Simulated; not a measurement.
**CaMgZnN2: complex band structure**

Wanted: the relaxed cell of CaMgZnN2, its band edges and its decay constants. It is built by putting Zn for part of the Mg in the CaMg2N2 structure of space group P-3m1, with the volume rescaled by atomic radii. The parent structure comes from the Materials Project.

Program: an electronic-structure code. Level of theory: PBE DFT, plane waves, PAW files, in the first sound run; inputs show where later runs differ. Results are calculated unless marked as measured.

The structure was built from a prototype and need not be the compound's stable phase.

### Step 1. The starting structure

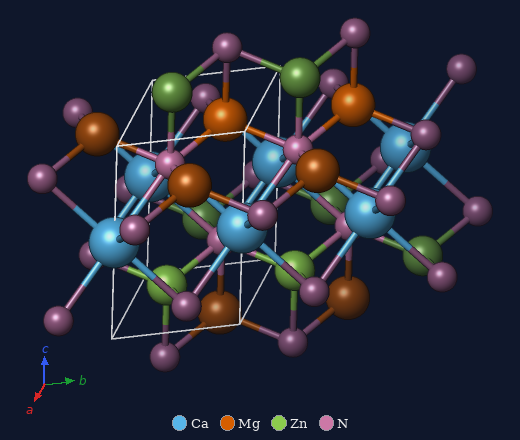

The cell as given, slightly off an axis (calcium blue, magnesium orange, zinc green, nitrogen pink). 1×2×1 cells are drawn. Some periodic images of atoms are drawn too.

### Step 2. Relaxing the new crystal

The substituted atoms don't fit the parent's cell, so cell and atoms relax together. A small smearing keeps the run stable in case the gap closes on the way.

Input file input.yaml:

```yaml
crystal:
  lattice:
    - [3.4684894929, 0.0, 0.0]
    - [-1.7342447464, 3.0038000136, 0.0]
    - [0.0, 0.0, 5.9417324689]
  atoms:
    - { symbol: Ca, position: [0.0, 0.0, 0.5] }
    - { symbol: Mg, position: [0.3333333333, 0.6666666667, 0.8599052] }
    - { symbol: Zn, position: [0.6666666667, 0.3333333333, 0.1400948] }
    - { symbol: "N", position: [0.3333333333, 0.6666666667, 0.23250568] }
    - { symbol: "N", position: [0.6666666667, 0.3333333333, 0.76749432] }
kpoints:
  mp_grid: { grid: [8, 8, 4] }
scf:
  occupations: { method: gaussian, width: 0.03 }
hamiltonian:
  xc: pbe
output:
  forces: true
  stress: true
relax:
  f_tol: 0.02
  max_steps: 60
  cell: {}
```

Command:

```console
dft run input.yaml --threads 2 --pin off --max-ram 4096MiB --backend cpu --events-out ev --progress --plain --runs-dir out
```

Numbers of over 12 decimals in the logs are rounded to 6 here.

Output:

```text
Engine: dft, x86_64-unknown-linux-gnu
Pseudopotentials: kind: paw
Pseudopotential: Ca, paw, valence charge 10, recommended cutoff 420 eV (normal), Ca.paw
Pseudopotential: Mg, paw, valence charge 10, recommended cutoff 420 eV (normal), Mg.paw
Pseudopotential: Zn, paw, valence charge 12, recommended cutoff 420 eV (normal), Zn.paw
Pseudopotential: N, paw, valence charge 5, recommended cutoff 420 eV (normal), N.paw
Functional definition: PBE
  parameter kappa = 0.804
  parameter beta = 0.066725
  exchange = pbe_x(kappa = kappa, mu = beta*pi^2/3)
  correlation = pbe_c(beta = beta)
Crystal: 5 atoms, lattice volume = 61.905 Å³
Basis set: ecut = 420 eV, 1189 PW (Γ), exchange–correlation on 48×48×80 points (8 copies of the dense FFT grid, shifted against one another)
Bands: 26, of which v1, the nominal top of the filled ones, is band 21 counted from 1 (20 counted from 0)
Symmetry: 6 space group operations
Space group: P3m1 (ITA 156), of the structure as read, at distance tolerance 4.0e-5 Å
k-points: 35 of 256 (time reversal used)
Non-local potential: Ca, projectors of the file, l = 0: 3, l = 1: 2, l = 2: 2
Non-local potential: Mg, projectors of the file, l = 0: 3, l = 1: 2, l = 2: 1
Non-local potential: Zn, projectors of the file, l = 0: 2, l = 1: 2, l = 2: 3, l = 3: 1
Non-local potential: N, projectors of the file, l = 0: 2, l = 1: 2, l = 2: 1
PAW form: soft (Blöchl's): semilocal exchange-correlation on the pseudo side does not see the compensation charge
PAW one-centre angular grid: Ca, 110 points (default); XC on 64 Gauss nodes
PAW one-centre angular grid: Mg, 110 points (default); XC on 64 Gauss nodes
PAW one-centre angular grid: Zn, 590 points (default); XC on 64 Gauss nodes
PAW one-centre angular grid: N, 110 points (default); XC on 64 Gauss nodes
Initial density: superposition of atomic densities (neutral atoms: chi_scale 0, normalization atom), corrected by the library's trained network
Initial wavefunctions: pseudopotential atomic-orbital guess
Functional: x = pbe(κ = 0.804, μ = 0.219515), c = pbe(β = 0.066725)
SCF iter   1: F=—  HF=-7830.630573 eV  |F-HF|=—  |Δ(HF+E_count)|=         —  Δρ=2.05e-3  dr2=6.64e-3  ethr=1.77e-3  ⟨swp⟩=7.7  Hψ=4928  notcnv=0
preconditioner: auto → Resta (q_TF=auto, 2.557 Å⁻¹)  ε∞=5.1  [insulator: Δε(μ)=1.346 eV  Ē_g=13.114 eV  σ=0.030 eV  W_gap=1.00  n_scr=22 (ndim 8)  ℏωp=26.7 eV  f_vac=0.000  D(μ)=0.00/eV (n_scr^D=0)  ε∞_Penn≈5.1]
SCF iter   2: F=—  HF=-7830.629859 eV  |F-HF|=—  |Δ(HF+E_count)|=   7.14e-4  Δρ=1.49e-3  dr2=1.33e-3  ethr=1.58e-5  ⟨swp⟩=2.0  Hψ=1412  notcnv=0  defer=8
SCF iter   3: F=—  HF=-7830.629640 eV  |F-HF|=—  |Δ(HF+E_count)|=   2.18e-4  Δρ=5.97e-4  dr2=2.57e-4  ethr=3.17e-6  ⟨swp⟩=2.0  Hψ=1313  notcnv=0  defer=12
SCF iter   4: F=—  HF=-7830.629616 eV  |F-HF|=—  |Δ(HF+E_count)|=   2.45e-5  Δρ=2.73e-4  dr2=5.41e-5  ethr=6.13e-7  ⟨swp⟩=2.5  Hψ=1229  notcnv=0  defer=12
SCF iter   5: F=—  HF=-7830.629604 eV  |F-HF|=—  |Δ(HF+E_count)|=   1.23e-5  Δρ=1.57e-4  dr2=1.19e-5  ethr=1.29e-7  ⟨swp⟩=2.0  Hψ=1260  notcnv=0  defer=12
SCF iter   6: F=—  HF=-7830.629599 eV  |F-HF|=—  |Δ(HF+E_count)|=   4.99e-6  Δρ=4.80e-5  dr2=1.58e-6  ethr=2.83e-8  ⟨swp⟩=2.0  Hψ=1260  notcnv=0  defer=12
SCF iter   7: F=-7830.629598 eV  HF=-7830.629598 eV  |F-HF|=2.96e-9  |Δ(HF+E_count)|=   2.20e-7  Δρ=1.12e-5  dr2=7.69e-8  ethr=2.38e-10  ⟨swp⟩=3.1  Hψ=4032  notcnv=0
SCF 1 converged in 7 iterations: F = -7830.629598 eV  dr2 = 7.69e-8
  greatest PAW one-centre occupation: 1.000 electrons in one spin orbital (limit 2), on the Mg atom at site 1 (counted from 0), in its partial waves of l = 0
relax step   1: F+E_penalty+E_count = -7830.62959836 eV  Δ(F+E_penalty+E_count) = +0.000e0 eV  max|allowed force component| = 5.185e-1 eV/Å  Δτ_max = 0.0000 Å  P = +5.759 GPa  Ω = 61.905 Å³  (7 SCF iters, dr2 threshold 1.00e-7 eV, accepted)
Crystal: 5 atoms, lattice volume = 64.038 Å³
Basis set: ecut = 420 eV, 1275 PW (Γ), exchange–correlation on 48×48×80 points (8 copies of the dense FFT grid, shifted against one another)
Initial density: handed on by an earlier stage of this run
Initial wavefunctions: those handed on with the density
iter 1 solved again at ethr=1.93e-4 eV; its pass at ethr=3.10e-3 eV (dr2=8.10e-2 eV) is discarded
SCF iter   1: F=—  HF=-7830.692995 eV  |F-HF|=—  |Δ(HF+E_count)|=         —  Δρ=7.82e-3  dr2=8.15e-2  ethr=1.93e-4  ⟨swp⟩=1.0  Hψ=5361  notcnv=0
preconditioner: auto → Resta (q_TF=auto, 2.543 Å⁻¹)  ε∞=5.0  [insulator: Δε(μ)=1.053 eV  Ē_g=13.059 eV  σ=0.030 eV  W_gap=1.00  n_scr=22 (ndim 8)  ℏωp=26.2 eV  f_vac=0.000  D(μ)=0.00/eV (n_scr^D=0)  ε∞_Penn≈5.0]
SCF iter   2: F=—  HF=-7830.677133 eV  |F-HF|=—  |Δ(HF+E_count)|=   1.59e-2  Δρ=3.18e-3  dr2=1.17e-2  ethr=1.93e-4  ⟨swp⟩=2.1  Hψ=1272  notcnv=0
SCF iter   3: F=—  HF=-7830.674693 eV  |F-HF|=—  |Δ(HF+E_count)|=   2.44e-3  Δρ=1.53e-3  dr2=2.86e-3  ethr=2.77e-5  ⟨swp⟩=2.0  Hψ=1653  notcnv=0  defer=30
SCF iter   4: F=—  HF=-7830.674149 eV  |F-HF|=—  |Δ(HF+E_count)|=   5.44e-4  Δρ=6.15e-4  dr2=2.27e-4  ethr=6.80e-6  ⟨swp⟩=2.0  Hψ=1385  notcnv=0  defer=30
SCF iter   5: F=—  HF=-7830.674193 eV  |F-HF|=—  |Δ(HF+E_count)|=   4.34e-5  Δρ=3.02e-4  dr2=4.91e-5  ethr=5.40e-7  ⟨swp⟩=2.0  Hψ=1270  notcnv=0  defer=30
SCF iter   6: F=—  HF=-7830.674189 eV  |F-HF|=—  |Δ(HF+E_count)|=   3.78e-6  Δρ=9.15e-5  dr2=4.88e-6  ethr=1.17e-7  ⟨swp⟩=2.0  Hψ=1310  notcnv=0  defer=30
SCF iter   7: F=—  HF=-7830.674191 eV  |F-HF|=—  |Δ(HF+E_count)|=   1.64e-6  Δρ=4.38e-5  dr2=1.22e-6  ethr=1.16e-8  ⟨swp⟩=2.1  Hψ=1424  notcnv=0  defer=30
SCF iter   8: F=-7830.674191 eV  HF=-7830.674191 eV  |F-HF|=5.54e-8  |Δ(HF+E_count)|=   3.34e-7  Δρ=1.26e-5  dr2=8.65e-8  ethr=1.19e-9  ⟨swp⟩=4.0  Hψ=3077  notcnv=0
SCF 2 converged in 8 iterations: F = -7830.674191 eV  dr2 = 8.65e-8
relax step   2: F+E_penalty+E_count = -7830.67419092 eV  Δ(F+E_penalty+E_count) = -4.459e-2 eV  max|allowed force component| = 3.947e-1 eV/Å  Δτ_max = 0.0585 Å  P = +1.650 GPa  Ω = 64.038 Å³  energy of the carried Pulay correction = -4.475e-3 eV  (8 SCF iters, dr2 threshold 5.00e-7 eV, accepted)
Crystal: 5 atoms, lattice volume = 64.442 Å³
iter 1 solved again at ethr=1.68e-5 eV; its pass at ethr=3.10e-3 eV (dr2=7.04e-3 eV) is discarded
SCF iter   1: F=—  HF=-7830.696655 eV  |F-HF|=—  |Δ(HF+E_count)|=         —  Δρ=3.36e-3  dr2=7.74e-3  ethr=1.68e-5  ⟨swp⟩=2.0  Hψ=5445  notcnv=0
preconditioner: auto → Resta (q_TF=auto, 2.540 Å⁻¹)  ε∞=5.1  [insulator: Δε(μ)=1.120 eV  Ē_g=12.970 eV  σ=0.030 eV  W_gap=1.00  n_scr=22 (ndim 8)  ℏωp=26.2 eV  f_vac=0.000  D(μ)=0.00/eV (n_scr^D=0)  ε∞_Penn≈5.1]
SCF iter   2: F=—  HF=-7830.695111 eV  |F-HF|=—  |Δ(HF+E_count)|=   1.54e-3  Δρ=1.32e-3  dr2=9.66e-4  ethr=1.68e-5  ⟨swp⟩=2.0  Hψ=1425  notcnv=0
SCF iter   3: F=—  HF=-7830.694951 eV  |F-HF|=—  |Δ(HF+E_count)|=   1.61e-4  Δρ=7.11e-4  dr2=2.94e-4  ethr=2.30e-6  ⟨swp⟩=2.0  Hψ=1278  notcnv=0
SCF iter   4: F=—  HF=-7830.695020 eV  |F-HF|=—  |Δ(HF+E_count)|=   6.96e-5  Δρ=3.25e-4  dr2=4.53e-5  ethr=6.99e-7  ⟨swp⟩=2.0  Hψ=1301  notcnv=0
SCF iter   5: F=—  HF=-7830.695005 eV  |F-HF|=—  |Δ(HF+E_count)|=   1.51e-5  Δρ=9.57e-5  dr2=6.39e-6  ethr=1.08e-7  ⟨swp⟩=2.0  Hψ=1295  notcnv=0
SCF iter   6: F=—  HF=-7830.695006 eV  |F-HF|=—  |Δ(HF+E_count)|=   1.20e-6  Δρ=4.69e-5  dr2=1.50e-6  ethr=1.52e-8  ⟨swp⟩=2.0  Hψ=1281  notcnv=0
SCF iter   7: F=-7830.695006 eV  HF=-7830.695006 eV  |F-HF|=8.52e-8  |Δ(HF+E_count)|=   8.79e-8  Δρ=1.64e-5  dr2=2.22e-7  ethr=1.19e-9  ⟨swp⟩=4.8  Hψ=3209  notcnv=0
SCF 3 converged in 7 iterations: F = -7830.695006 eV  dr2 = 2.22e-7
relax step   3: F+E_penalty+E_count = -7830.69500625 eV  Δ(F+E_penalty+E_count) = -2.082e-2 eV  max|allowed force component| = 1.386e-1 eV/Å  Δτ_max = 0.0220 Å  P = +0.463 GPa  Ω = 64.442 Å³  energy of the carried Pulay correction = -5.306e-3 eV  (7 SCF iters, dr2 threshold 5.00e-7 eV, accepted)
[...]
relax step   4: F+E_penalty+E_count = -7830.69620437 eV  Δ(F+E_penalty+E_count) = -1.198e-3 eV  max|allowed force component| = 6.157e-2 eV/Å  Δτ_max = 0.0088 Å  P = +0.024 GPa  Ω = 64.633 Å³  energy of the carried Pulay correction = -5.697e-3 eV  (6 SCF iters, dr2 threshold 5.00e-7 eV, accepted)
[...]
relax step   5: F+E_penalty+E_count = -7830.69706969 eV  Δ(F+E_penalty+E_count) = -8.653e-4 eV  max|allowed force component| = 3.241e-2 eV/Å  Δτ_max = 0.0118 Å  P = +0.098 GPa  Ω = 64.573 Å³  energy of the carried Pulay correction = -5.575e-3 eV  (6 SCF iters, dr2 threshold 2.37e-7 eV, accepted)
[...]
relax step   6: F+E_penalty+E_count = -7830.69701646 eV  Δ(F+E_penalty+E_count) = +5.323e-5 eV  max|allowed force component| = 2.895e-2 eV/Å  Δτ_max = 0.0090 Å  P = -0.133 GPa  Ω = 64.736 Å³  energy of the carried Pulay correction = -5.907e-3 eV  (6 SCF iters, dr2 threshold 2.91e-7 eV, accepted)
[...]
relax step   7: F+E_penalty+E_count = -7830.69731843 eV  Δ(F+E_penalty+E_count) = -3.020e-4 eV  max|allowed force component| = 1.179e-3 eV/Å  Δτ_max = 0.0030 Å  P = +0.006 GPa  Ω = 64.649 Å³  energy of the carried Pulay correction = -5.730e-3 eV  (5 SCF iters, dr2 threshold 5.24e-8 eV, accepted)
[...]
relax step   8: F+E_penalty+E_count = -7830.70418688 eV  Δ(F+E_penalty+E_count) = -6.868e-3 eV  max|allowed force component| = 1.240e-3 eV/Å  Δτ_max = 0.0000 Å  P = +0.144 GPa  Ω = 64.649 Å³  stress off target by 1.49e-1 GPa  SCF on the basis re-selected at this cell (its energy is not comparable with the rows above)  (8 SCF iters)
[...]
relax step   9: F+E_penalty+E_count = -7830.70405206 eV  Δ(F+E_penalty+E_count) = +1.348e-4 eV  max|allowed force component| = 2.082e-3 eV/Å  Δτ_max = 0.0005 Å  P = -0.002 GPa  Ω = 64.736 Å³  energy of the carried Pulay correction = -1.732e-4 eV  (5 SCF iters, dr2 threshold 5.52e-8 eV, accepted)
iter 1 solved again at ethr=3.05e-6 eV; its pass at ethr=3.10e-3 eV (dr2=1.28e-3 eV) is discarded
SCF iter   1: F=—  HF=-7830.704183 eV  |F-HF|=—  |Δ(HF+E_count)|=         —  Δρ=6.90e-5  dr2=1.08e-7  ethr=3.05e-6  ⟨swp⟩=2.3  Hψ=6863  notcnv=0
eigensolver tolerance schedule: the retry pair's looser diagonalisation over-reported the residual by 11809.05 of it (diagonalisation noise at an unbounded share of the residual, at the tolerance the schedule requests for it); recorded, not acted on — ethr = c·dr2/N_el stays at c = 1.0e-1
preconditioner: auto → Resta (q_TF=auto, 2.538 Å⁻¹)  ε∞=5.1  [insulator: Δε(μ)=1.098 eV  Ē_g=12.951 eV  σ=0.030 eV  W_gap=1.00  n_scr=22 (ndim 8)  ℏωp=26.1 eV  f_vac=0.000  D(μ)=0.00/eV (n_scr^D=0)  ε∞_Penn≈5.1]
SCF iter   2: F=—  HF=-7830.704193 eV  |F-HF|=—  |Δ(HF+E_count)|=   9.33e-6  Δρ=3.49e-5  dr2=3.92e-8  ethr=2.58e-10  ⟨swp⟩=2.9  Hψ=1903  notcnv=0
SCF iter   3: F=—  HF=-7830.704199 eV  |F-HF|=—  |Δ(HF+E_count)|=   6.42e-6  Δρ=1.09e-5  dr2=8.15e-9  ethr=9.33e-11  ⟨swp⟩=2.1  Hψ=1129  notcnv=0
SCF iter   4: F=—  HF=-7830.704200 eV  |F-HF|=—  |Δ(HF+E_count)|=   6.30e-7  Δρ=1.71e-6  dr2=9.49e-10  ethr=1.94e-11  ⟨swp⟩=2.1  Hψ=1271  notcnv=0
SCF iter   5: F=—  HF=-7830.704200 eV  |F-HF|=—  |Δ(HF+E_count)|=   7.23e-9  Δρ=8.84e-7  dr2=3.31e-10  ethr=2.26e-12  ⟨swp⟩=2.0  Hψ=1645  notcnv=0
SCF iter   6: F=—  HF=-7830.704200 eV  |F-HF|=—  |Δ(HF+E_count)|=   2.09e-9  Δρ=3.98e-7  dr2=9.83e-11  ethr=1.00e-12  ⟨swp⟩=2.0  Hψ=1365  notcnv=0
SCF iter   7: F=-7830.704200 eV  HF=-7830.704200 eV  |F-HF|=9.09e-13  |Δ(HF+E_count)|=  3.64e-12  Δρ=1.26e-7  dr2=6.48e-12  ethr=1.00e-12  ⟨swp⟩=4.0  Hψ=2983  notcnv=0
SCF 10 converged in 7 iterations: F = -7830.704200 eV  dr2 = 6.48e-12
relax step  10: F+E_penalty+E_count = -7830.70419976 eV  Δ(F+E_penalty+E_count) = -1.477e-4 eV  max|allowed force component| = 2.080e-3 eV/Å  Δτ_max = 0.0000 Å  P = -0.001 GPa  Ω = 64.736 Å³  stress off target by 9.05e-3 GPa  SCF on the basis re-selected at this cell (its energy is not comparable with the rows above)  (7 SCF iters)
basis re-selected at this cell: Δ(F+E_penalty+E_count) = -1.477e-4 eV, ΔP = +0.002 GPa vs the last step (what re-selecting the basis moved, of the pressure what is left beyond the Pulay correction that the steps carried, after the strain that the cell walked since its last selection, with what the two solves' SCF thresholds leave and, on support functions, any second-order correction that the steps lacked; it is no m [...]
SCF converged after 7 iterations
Free energy (F): -7830.704200 eV
Harris-Foulkes:  -7830.704200 eV  (|F-HF|=9.09e-13)
Internal energy: -7830.704200 eV  (E = F + TS)
E sigma→0 (E₀):  -7830.704200 eV
Fermi energy:    9.543650 eV
--- Per-component energies (eV) ---
  E_band       = -350.070404
  E_kinetic    = 746.018841
  E_local      = -4129.122247  (includes V_loc(G=0)·N_el)
  E_nonlocal   = 863.139552
  E_hartree    = 1554.982236
  E_xc         = -426.353166
  E_vxc        = -417.060830  (∫ρ·V_xc dr)
  E_paw        = -3230.427595  (= ΣΔE_a)
  E_vpaw       = -523.009947  (= ΣTr[D̂ρ^β])
  E_aug_tail   = -0.000192  (compensation charges beyond the density's cutoff)
  E_ewald      = -3208.941629
  E_smearing   = -0.000000  (= −TS)
  E_closure    = -0.000000  (closes the sum)
  Σ components = -7830.704200   (vs F -7830.704200, Δ=0.00e0)
--- Forces (eV/Å), atoms counted from 1 ---
  atom   1  Ca     0.00000000     0.00000000     0.00207969
  atom   2  Mg     0.00000000    -0.00000000    -0.00076538
  atom   3  Zn    -0.00000000     0.00000000    -0.00056567
  atom   4  N      0.00000000     0.00000000    -0.00079930
  atom   5  N     -0.00000000    -0.00000000     0.00004800
  max |Σ_I F_I| component: 2.65e-6 eV/Å
--- Stress (GPa, compression-positive) ---
        0.003533       0.000000       0.000000
       -0.000000       0.003533       0.000000
        0.000000       0.000000      -0.009050
  P = ⅓ Tr σ = -0.0007 GPa (-0.007 kbar)
--- Relaxed structure (8 steps of the walk, 8 accepted, 2 SCFs on fresh bases) ---
  F+E_penalty+E_count = -7830.70419976 eV   max|allowed force component| = 2.080e-3 eV/Å   (the final SCF, on the basis selected at the relaxed cell)
  cell:  # Å, volume = 64.7358 Å³
    - [3.510206, -2.9214627008334734e-11, 5.874009990924771e-18]
    - [-1.755103, 3.039928, -2.3792311210189195e-18]
    - [1.0062534701996157e-17, 1.1033168402764023e-18, 6.066641]
  atoms:
    - { symbol: Ca, position: [-3.549292287936891e-19, 0, 0.496451] }
    - { symbol: Mg, position: [0.333333, 0.666667, 0.864765] }
    - { symbol: Zn, position: [0.666667, 0.333333, 0.141685] }
    - { symbol: N, position: [0.333333, 0.666667, 0.235853] }
    - { symbol: N, position: [0.666667, 0.333333, 0.761247] }
```

The job ended after 14 s (2 threads of Intel Xeon 6975P-C (Granite Rapids), shared host; peak memory 0.48 GiB).

The steps of the relaxation:

| step | energy less that of the first step (eV) | largest force component (eV/Å) | pressure (GPa) | volume (Å³) |
| --- | --- | --- | --- | --- |
| 1 | 0.0000 | 0.5185 | 5.76 | 61.90 |
| 2 | -0.0446 | 0.3947 | 1.65 | 64.04 |
| 3 | -0.0654 | 0.1386 | 0.46 | 64.44 |
| 4 | -0.0666 | 0.0616 | 0.02 | 64.63 |
| 5 | -0.0675 | 0.0324 | 0.10 | 64.57 |
| 6 | -0.0674 | 0.0290 | -0.13 | 64.74 |
| 7 | -0.0677 | 0.0012 | 0.01 | 64.65 |
| 8* | -0.0746 | 0.0012 | 0.14 | 64.65 |
| 9 | -0.0745 | 0.0021 | 0.00 | 64.74 |
| 10* | -0.0746 | 0.0021 | 0.00 | 64.74 |

Relaxation steps marked * repeat the geometry before them on a plane-wave basis chosen anew for their cell, so energy and pressure can jump there.

The run keeps the 6 symmetry operations that it works with, so distortions that break them were not tested.

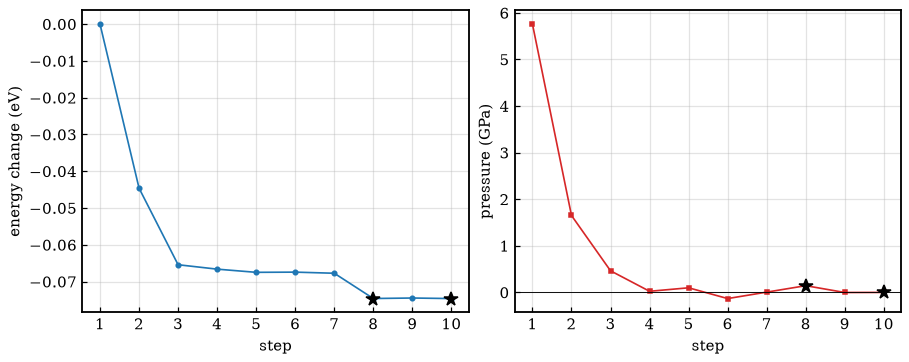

Energy and pressure along the relaxation. Stars mark steps on a basis chosen anew.

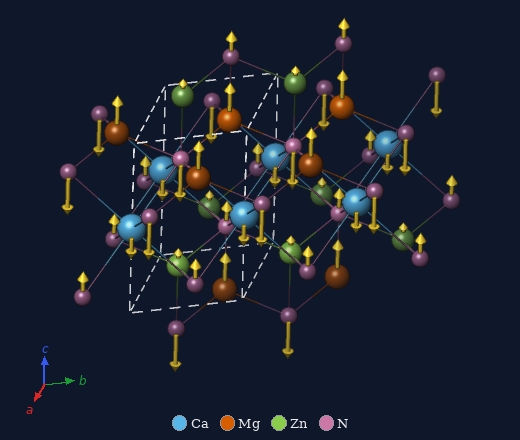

Displacements in the relaxation, exaggerated, measured against the changing cell; the longest in the cell stands for 0.04 Å. 1×2×1 cells are drawn. Some periodic images of atoms are drawn too.

| conventional cell, symmetrised | before | after | change |
| --- | --- | --- | --- |
| a (Å) | 3.468 | 3.510 | +1.2 % |
| b (Å) | 3.468 | 3.510 | +1.2 % |
| c (Å) | 5.942 | 6.067 | +2.1 % |
| volume (Å³/atom) | 12.38 | 12.95 | +4.6 % |

The atoms that moved most (Å, as changes of fractional coordinates times the final cell):

| atom | dx | dy | dz | length |
| --- | --- | --- | --- | --- |
| N5 | 0.000 | 0.000 | -0.038 | 0.038 |
| Mg2 | 0.000 | 0.000 | 0.029 | 0.029 |
| Ca1 | 0.000 | 0.000 | -0.022 | 0.022 |
| N4 | 0.000 | 0.000 | 0.020 | 0.020 |
| Zn3 | 0.000 | 0.000 | 0.010 | 0.010 |

The relaxed structure:

```xyz
5
Lattice="3.5102 0.0000 0.0000 -1.7551 3.0399 0.0000 0.0000 0.0000 6.0666" Properties=species:S:1:pos:R:3 pbc="T T T"
Ca    0.0000    0.0000    3.0118
Mg    0.0000    2.0266    5.2462
Zn    1.7551    1.0133    0.8596
N     0.0000    2.0266    1.4308
N     1.7551    1.0133    4.6182
```

This step gave:

| Quantity | Value |
| --- | --- |
| free energy | -7830.7042 eV |
| Fermi energy | 9.544 eV |
| pressure | -6.61e-4 GPa |

The largest force component on a free atom ends at 0.0021 eV/Å.

[end of part 1 of 3]

[Logs are printed without paths, hosts, clocks, repeated set-up lines and the standing remarks that a program may print on its own settings, such as how far it seeks lower states.]

[Hosts, paths, dates, database ids (printed as entryN), source tags and the programs' standing remarks are cut or masked in the printed files.]
